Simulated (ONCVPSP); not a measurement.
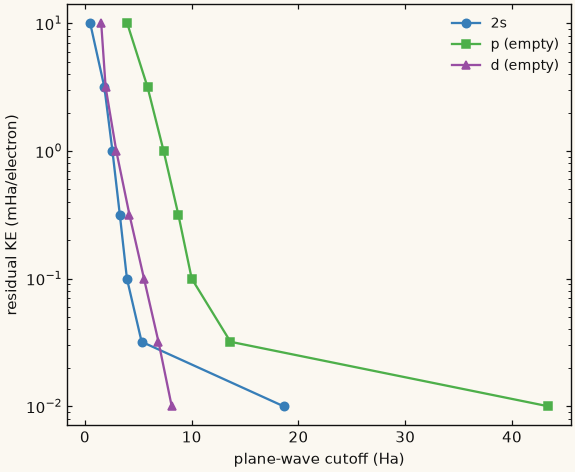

Residual kinetic energy of the pseudo-waves (the first of each channel, and further valence shells) beyond the plane-wave cutoff, as the generator prints it.

Input of ONCVPSP 4.0.1:

```
# ATOM AND REFERENCE CONFIGURATION
# atsym  z   nc   nv     iexc    psfile
  Li 3.00    1    1  -001012      upf
#
#   n    l    f
    1    0    2.00
    2    0    0.50
#
# PSEUDOPOTENTIAL AND OPTIMIZATION
# lmax
    2
#
#   l,   rc,      ep,       ncon, nbas, qcut
    0    2.05    0.00    4    7    3.80
    1    1.80    0.05    3    8    4.60
    2    2.36    0.46    4    7    4.60
#
# LOCAL POTENTIAL
# lloc, lpopt,  rc(5),   dvloc0
    4    4    1.65    0.00
#
# VANDERBILT-KLEINMAN-BYLANDER PROJECTORs
# l, nproj, debl
    0    2    1.00
    1    2    2.60
    2    2    3.50
#
# MODEL CORE CHARGE
# icmod, fcfact, rcfact
    3    1.75    1.05
#
# LOG DERIVATIVE ANALYSIS
# epsh1, epsh2, depsh
   -2.00    5.00    0.02
#
# OUTPUT GRID
# rlmax, drl
    6.00    0.01
#
# TEST CONFIGURATIONS
# ncnf
    2
# nvcnf
#   n    l    f
    1
    2    0    1.00
#
    2
    2    0    0.00
    2    1    1.00
#
```

Command:
```bash
oncvpsp.x < Li.dat > Li.out
```

Functional and relativity: LDA (Perdew-Wang 92), scalar-relativistic.

**Read the cutoffs for an error of 1 mHa per electron.**

p (empty): 7.4 Ha; d (empty): 2.9 Ha; 2s: 2.6 Ha.

**Which cutoffs does the potential need for its occupied states?**

2.6 Ha for 1 mHa and 3.9 Ha for 0.1 mHa per electron. The first is set by 2s.

**Which wave is the hardest at 1 mHa per electron, and which settings govern it?**

p (empty), with rc = 1.80 bohr and qcut = 4.6 1/bohr. The optimisation minimises, but can't always remove, the kinetic energy above qcut²/2 = 10.6 Ha, and a larger rc would as a rule soften the wave at some cost in transferability.

Run time: the ONCVPSP run behind this took 2.2 s of wall time on one thread (processor not recorded).
